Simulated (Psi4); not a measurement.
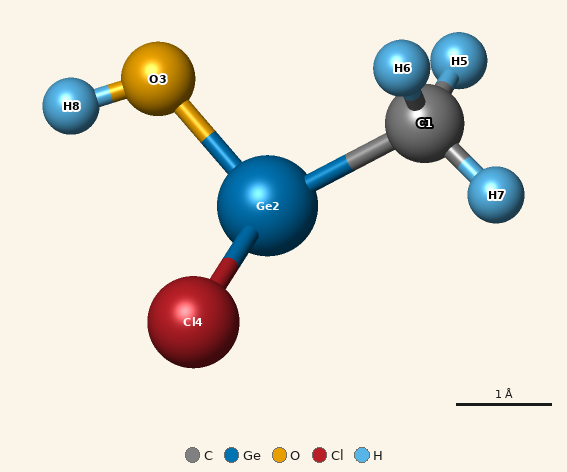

**Figure 1.** The input geometry (ball-and-stick view, seen at a tilt; atoms are numbered from 1 in the order of the input). Sticks mark near contacts. Bond lengths as drawn: Cl–Ge 2.18 Å, C–Ge 1.96 Å, C–H 1.09 Å, Ge–O 1.78 Å and H–O 0.96 Å.

**CH$_{4}$ClGeO: single-point calculation**

System: CH$_{4}$ClGeO, multiplicity 2, SMILES [CH3][Ge]([OH])[Cl].
Method: M06-2X/def2-SVP, UKS (Psi4 1.11).

The geometry comes from this level: PBE0-D4/def2-TZVP.

The input (ch4clgeo.py)
```python
import psi4

psi4.set_memory('1600 MB')
psi4.set_num_threads(1)
psi4.set_output_file('output.dat', False)

geom = psi4.geometry("""
0 2
C      0.13228083     2.33400074    -0.08673843
Ge    -1.25005383    -1.04596341     0.51532831
O      1.35039829    -2.84328193     1.66295899
Cl    -2.35667745    -2.70627678    -3.09801701
H      0.79274011     3.12258345     1.69716303
H      1.71379262     2.12140655    -1.39386199
H     -1.31298171     3.54550416    -0.90876929
H      1.10473389    -4.63587613     1.50630069
units bohr
symmetry c1
""")

psi4.set_options({
    'basis': 'def2-SVP',
    'reference': 'uks',
})

e_tot, wfn = psi4.energy("m06-2x", return_wfn=True)
print('E =', round(e_tot, 9))
```

Command:
```bash
python ch4clgeo.py
```

Log
```
Psi4 1.11 release

   => Loading Basis Set <=

    Name: DEF2-SVP
    Role: ORBITAL
    Keyword: BASIS

         ---------------------------------------------------------
                                   SCF
                              UKS Reference
                        1 Threads,   1525 MiB Core
         ---------------------------------------------------------

  ==> Geometry <==

    Molecular point group: c1
    Full point group: C1

    Geometry (in Bohr), charge = 0, multiplicity = 2:

       Center              X                  Y                   Z               Mass
    ------------   -----------------  -----------------  -----------------  -----------------
         C            1.191864935217     3.648527418962     0.223903663656    12.000000000000
         GE          -0.190469724783     0.268563268962     0.825970403656    73.921177761000
         O            2.409982395217    -1.528755251038     1.973601083656    15.994914619570
         CL          -1.297093344783    -1.391750101038    -2.787374916344    34.968852682000
         H            1.852324215217     4.437110128962     2.007805123656     1.007825032230
         H            2.773376725217     3.435933228962    -1.083219896344     1.007825032230
         H           -0.253397604783     4.860030838962    -0.598127196344     1.007825032230
         H            2.164317995217    -3.321349451038     1.816942783656     1.007825032230

  Running in c1 symmetry.

  Rotational constants: A =      0.17804  B =      0.09309  C =      0.07068 [cm^-1]
  Rotational constants: A =   5337.41451  B =   2790.89820  C =   2118.88135 [MHz]
  Nuclear repulsion =  363.285753823170523

  Charge       = 0
  Multiplicity = 2
  Electrons    = 67
  Nalpha       = 34
  Nbeta        = 33

  ==> Algorithm <==

  SCF Algorithm Type is DF.
  DIIS enabled.
  MOM disabled.
  Fractional occupation disabled.
  Guess Type is SAD.
  Energy threshold   = 1.00e-06
  Density threshold  = 1.00e-06
  Integral threshold = 1.00e-12

  ==> Primary Basis <==

  Basis Set: DEF2-SVP
    Blend: DEF2-SVP
    Number of shells: 44
    Number of basis functions: 98
    Number of Cartesian functions: 104
    Spherical Harmonics?: true
    Max angular momentum: 2

  ==> DFT Potential <==

   => LibXC <=

    Version 7.1.2

   => Composite Functional: M06-2X <=

    Deriv               =              1
    GGA                 =           TRUE
    Meta                =           TRUE

    Exchange Hybrid     =           TRUE
    MP2 Hybrid          =          FALSE

   => Exchange Functionals <=

    1.0000   XC_HYB_MGGA_X_M06_2X

   => Exact (HF) Exchange <=

    0.5400               HF

   => Correlation Functionals <=

    1.0000   XC_MGGA_C_M06_2X

   => LibXC Density Thresholds  <==

    XC_MGGA_C_M06_2X:  1.00E-12
    XC_HYB_MGGA_X_M06_2X:  1.00E-15

   => Molecular Quadrature <=

    Radial Scheme          =       TREUTLER
    Pruning Scheme         =           NONE
    Nuclear Scheme         =       TREUTLER

    Blocking Scheme        =         OCTREE
    BS radius alpha        =              1
    Pruning alpha          =              1
    Radial Points          =             75
    Spherical Points       =            302
    Total Points           =         172044
    Total Blocks           =           1338
    Max Points             =            256
    Max Functions          =             96
    Weights Tolerance      =       1.00E-15

   => Loading Basis Set <=

    Name: (DEF2-SVP AUX)
    Role: JKFIT
    Keyword: DF_BASIS_SCF

  ==> Integral Setup <==

  DFHelper Memory: AOs need 0.049 GiB; user supplied 0.262 GiB.
  SCF_SUBTYPE=INCORE selected. In-core MEM_DF algorithm will be used.
  Using in-core AOs.

  ==> MemDFJK: Density-Fitted J/K Matrices <==

    J tasked:                   Yes
    K tasked:                   Yes
    wK tasked:                   No
    Memory [MiB]:               268
    Algorithm:                 Core
    Schwarz Cutoff:           1E-12
    Mask sparsity (%):       2.2282
    Fitting Condition:        1E-10

   => Auxiliary Basis Set <=

  Basis Set: (DEF2-SVP AUX)
    Blend: DEF2-UNIVERSAL-JKFIT
    Number of shells: 172
    Number of basis functions: 618
    Number of Cartesian functions: 788
    Spherical Harmonics?: true
    Max angular momentum: 5

  Cached 100.0% of DFT collocation blocks in 0.856 [GiB].

  Minimum eigenvalue in the overlap matrix is 1.1356918678E-02.
  Reciprocal condition number of the overlap matrix is 2.1919755392E-03.
    Using symmetric orthogonalization.

  ==> Pre-Iterations <==

  SCF Guess: Superposition of Atomic Densities via on-the-fly atomic UHF (no occupation information).

   -------------------------
    Irrep   Nso     Nmo
   -------------------------
     A         98      98
   -------------------------
    Total      98      98
   -------------------------

  ==> Iterations <==

                           Total Energy        Delta E     RMS |[F,P]|

   @DF-UKS iter SAD: -2648.35056080858067   -2.64835e+03   0.00000e+00
   @DF-UKS iter   1: -2651.19023303091399   -2.83967e+00   2.31955e-02 ADIIS/DIIS
   @DF-UKS iter   2: -2651.04624575521802    1.43987e-01   2.87116e-02 ADIIS/DIIS
   @DF-UKS iter   3: -2652.42823591042043   -1.38199e+00   6.89752e-04 ADIIS/DIIS
   @DF-UKS iter   4: -2652.43114741870022   -2.91151e-03   4.45722e-04 ADIIS/DIIS
   @DF-UKS iter   5: -2652.43226250000407   -1.11508e-03   1.05003e-04 ADIIS/DIIS
   @DF-UKS iter   6: -2652.43238723641571   -1.24736e-04   3.14853e-05 DIIS
   @DF-UKS iter   7: -2652.43240045070343   -1.32143e-05   2.13518e-05 DIIS
   @DF-UKS iter   8: -2652.43240386991283   -3.41921e-06   6.44128e-06 DIIS
   @DF-UKS iter   9: -2652.43240426616512   -3.96252e-07   1.79955e-06 DIIS
   @DF-UKS iter  10: -2652.43240430667447   -4.05093e-08   6.05973e-07 DIIS
  Energy and wave function converged.

  ==> Post-Iterations <==

   Electrons on quadrature grid:
      Nalpha   =   33.9999881047 ; deviation = -1.190e-05
      Nbeta    =   32.9999878015 ; deviation = -1.220e-05
      Ntotal   =   66.9999759063 ; deviation = -2.409e-05

   @Spin Contamination Metric:   2.953646028E-03
   @S^2 Expected:                7.500000000E-01
   @S^2 Observed:                7.529536460E-01
   @S   Expected:                5.000000000E-01
   @S   Observed:                5.000000000E-01

    Orbital Energies [Eh]
    ---------------------

    Alpha Occupied:

       1A   -400.990442     2A   -102.615536     3A    -50.537995
       4A    -45.077168     5A    -45.075934     6A    -45.075028
       7A    -19.636211     8A    -10.561334     9A     -9.784915
      10A     -7.511105    11A     -7.506326    12A     -7.505874
      13A     -6.534369    14A     -4.700331    15A     -4.698032
      16A     -4.694925    17A     -1.438752    18A     -1.436063
      19A     -1.433343    20A     -1.432115    21A     -1.430839
      22A     -1.093863    23A     -0.898094    24A     -0.797637
      25A     -0.615062    26A     -0.527350    27A     -0.493458
      28A     -0.484274    29A     -0.443756    30A     -0.425377
      31A     -0.409170    32A     -0.378487    33A     -0.370893
      34A     -0.267129

    Alpha Virtual:

      35A      0.064621    36A      0.070261    37A      0.095097
      38A      0.144890    39A      0.154213    40A      0.166069
      41A      0.167019    42A      0.242125    43A      0.360941
      44A      0.376178    45A      0.393301    46A      0.405167
      47A      0.431819    48A      0.486036    49A      0.521084
      50A      0.574744    51A      0.588786    52A      0.628121
      53A      0.683258    54A      0.705111    55A      0.710367
      56A      0.723684    57A      0.731527    58A      0.785289
      59A      0.865839    60A      0.879110    61A      0.889251
      62A      0.899539    63A      0.919667    64A      0.972682
      65A      1.017904    66A      1.036473    67A      1.097241
      68A      1.110016    69A      1.190942    70A      1.321751
      71A      1.333030    72A      1.342501    73A      1.443519
      74A      1.511397    75A      1.558064    76A      1.675528
      77A      1.771460    78A      1.779504    79A      1.829347
      80A      1.986211    81A      1.992653    82A      2.181003
      83A      2.270204    84A      2.427104    85A      2.433625
      86A      2.450916    87A      2.523899    88A      2.555771
      89A      2.587120    90A      2.624506    91A      2.738124
      92A      2.780133    93A      2.914959    94A      2.919877
      95A      2.965268    96A      3.032535    97A      3.163518
      98A      3.742314

    Beta Occupied:

       1A   -400.988451     2A   -102.614353     3A    -50.536245
       4A    -45.075459     5A    -45.074380     6A    -45.073981
       7A    -19.633425     8A    -10.559692     9A     -9.784468
      10A     -7.509023    11A     -7.505518    12A     -7.504878
      13A     -6.530389    14A     -4.697874    15A     -4.694485
      16A     -4.692365    17A     -1.437428    18A     -1.434128
      19A     -1.431174    20A     -1.430227    21A     -1.428525
      22A     -1.085371    23A     -0.891133    24A     -0.790779
      25A     -0.602731    26A     -0.511328    27A     -0.486535
      28A     -0.480866    29A     -0.428214    30A     -0.408544
      31A     -0.393370    32A     -0.371281    33A     -0.366130

    Beta Virtual:

      34A     -0.080791    35A      0.070672    36A      0.078252
      37A      0.095146    38A      0.138033    39A      0.154754
      40A      0.163654    41A      0.165904    42A      0.234324
      43A      0.351628    44A      0.363777    45A      0.399299
      46A      0.408949    47A      0.434120    48A      0.498910
      49A      0.516623    50A      0.581596    51A      0.591287
      52A      0.632646    53A      0.681347    54A      0.704759
      55A      0.710719    56A      0.726020    57A      0.733824
      58A      0.791432    59A      0.869117    60A      0.880996
      61A      0.893199    62A      0.899302    63A      0.920929
      64A      0.976900    65A      1.022867    66A      1.036598
      67A      1.101551    68A      1.112657    69A      1.192330
      70A      1.323202    71A      1.329015    72A      1.346755
      73A      1.442231    74A      1.512294    75A      1.558960
      76A      1.675407    77A      1.772500    78A      1.780800
      79A      1.829168    80A      1.989327    81A      1.995749
      82A      2.184159    83A      2.271818    84A      2.431589
      85A      2.438910    86A      2.451867    87A      2.525705
      88A      2.555380    89A      2.587190    90A      2.618359
      91A      2.740581    92A      2.784409    93A      2.918649
      94A      2.924442    95A      2.968485    96A      3.035181
      97A      3.165339    98A      3.744659

    Final Occupation by Irrep:
              A
    DOCC [    33 ]
    SOCC [     1 ]
    NA   [    34 ]
    NB   [    33 ]

  @DF-UKS Final Energy: -2652.43240430667447

   => Energetics <=

    Nuclear Repulsion Energy =            363.2857538231705234
    One-Electron Energy =               -4411.8006345293943014
    Two-Electron Energy =                1454.2190536600433006
    DFT Exchange-Correlation Energy =     -58.1365772604939437
    Empirical Dispersion Energy =           0.0000000000000000
    VV10 Nonlocal Energy =                  0.0000000000000000
    Total Energy =                      -2652.4324043066744707

  UHF NO Occupations:
  HONO-2 :   32  A 1.9997220
  HONO-1 :   33  A 1.9991062
  HONO-0 :   34  A 1.0000000
  LUNO+0 :   35  A 0.0008938
  LUNO+1 :   36  A 0.0002780
  LUNO+2 :   37  A 0.0001437
  LUNO+3 :   38  A 0.0000576

Computation Completed

Properties will be evaluated at   0.000000,   0.000000,   0.000000 [a0]

Properties computed using the SCF density matrix

 Multipole Moments:

 ------------------------------------------------------------------------------------
     Multipole            Electronic (a.u.)      Nuclear  (a.u.)        Total (a.u.)
 ------------------------------------------------------------------------------------

 L = 1.  Multiply by 2.5417464519 to convert [e a0] to [Debye]
 Dipole X            :         -4.8791694            4.8220520           -0.0571173
 Dipole Y            :         -3.7189816            4.0071201            0.2881385
 Dipole Z            :          2.1302358           -1.6786892            0.4515467
 Magnitude           :                                                    0.5386841

 ------------------------------------------------------------------------------------

	total time  =         11 seconds =       0.18 minutes
```

Summary

```tsv
quantity	value
outcome	converged
total energy	−2652.432404 hartree
basis functions	98
⟨S²⟩	0.753
dipole moment	1.37 D
hardware	1 thread of AMD EPYC (Zen 5), 32 GiB of memory available, shared host
wall time	12 s
peak memory	1.1 GiB
```
